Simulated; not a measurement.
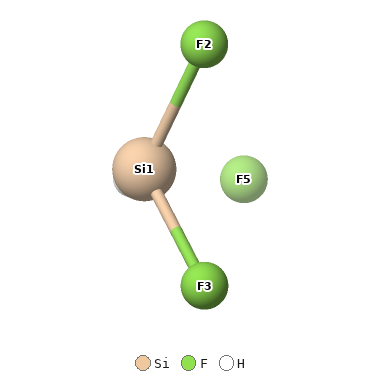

The system is the reacting system F₃HSi (fragments F₂Si + FH where the first distance is long, F₃HSi where the second is long); the picture shows the reference structure. 
- Coordinates scanned: (1) distance Si1–H4 (bond that forms); (2) distance H4–F5 (bond that breaks).
- Relaxed at each point: all other coordinates.
- Grid: 9 × 9 points.
- Points are written as (first, second).
- All energies are given in eV relative to a guessed transition structure relaxed with its forming and breaking bonds held.
- Energies and slopes of some neighbouring points disagree (a jump in structure or state, or too coarse a mesh). The reference is spin-restricted, so regions where a bond is pulled apart into radicals lie too high.
- These are results of RKS B3LYP-D4/def2-SVP, not measurements.

Its coordinates:

```xyz
5

Si    0.1481   -0.5385    0.1541
F     1.5246   -0.4196   -0.6787
F    -0.9029   -1.1519   -0.9048
H    -0.2879    0.6102    1.1139
F    -0.4819    1.4998    0.3156
```

Range: distance Si1–H4 (bond that forms) from 1.278 to 3.078 Å; distance H4–F5 (bond that breaks) from 0.819 to 2.619 Å.

Predict the map.

The lowest grid point is at (1.412 Å, 2.619 Å), −3.68 eV from a guessed transition structure relaxed with its forming and breaking bonds held. It lies on the edge of the grid, but the force there points inwards, so the minimum lies inside the range. Some other grid points that lie below all their computed neighbours, which need not make them true minima: (2.801 Å, 0.953 Å) (2.67 eV higher). The highest grid point, (1.278 Å, 0.819 Å), lies 6.70 eV above the lowest.

```csv
"second ↓, first →",1.278,1.412,1.596,1.806,2.035,2.278,2.534,2.801,3.078
2.619,−3.11,−3.68,−3.62,−2.97,−2.01,−0.96,0.03,0.87,1.55
2.342,−3.30,−3.68,−3.44,−2.66,−1.63,−0.56,0.42,1.22,1.83
2.075,−3.01,−3.29,−2.95,−2.12,−1.07,−0.02,0.89,1.60,2.08
1.819,−2.34,−2.58,−2.21,−1.38,−0.38,0.58,1.36,1.91,2.20
1.576,−1.33,−1.58,−1.27,−0.55,0.28,1.01,1.54,1.86,1.96
1.347,−0.09,−0.49,−0.43,−0.04,0.38,0.70,0.88,0.96,1.01
1.137,0.97,0.24,−0.16,−0.28,−0.29,−0.28,−0.28,−0.28,−0.27
0.953,1.77,0.68,−0.13,−0.58,−0.80,−0.92,−0.98,−1.01,−1.01
0.819,3.02,1.73,0.70,0.09,−0.25,−0.43,−0.52,−0.56,−0.56
```

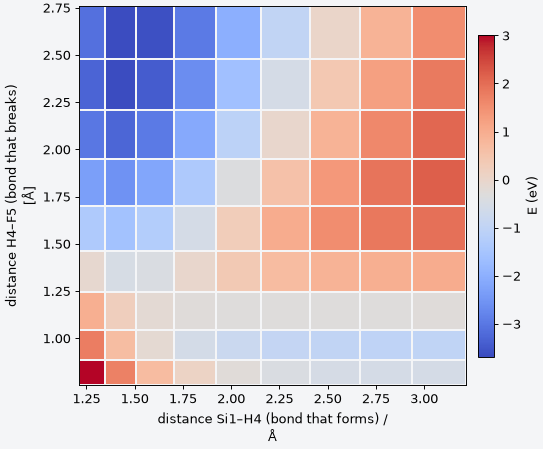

In the figure: one coloured cell a grid point.

Each point was launched as `dft run input.yaml --threads 1 --pin off --max-ram 2560MiB --backend cpu --events-out ev --progress --plain --runs-dir out`. The whole map (81 points run) took 23 min on 1 thread of Intel(R) Xeon(R) Processor @ 2.50GHz (Skylake/Cascade Lake) (shared host).
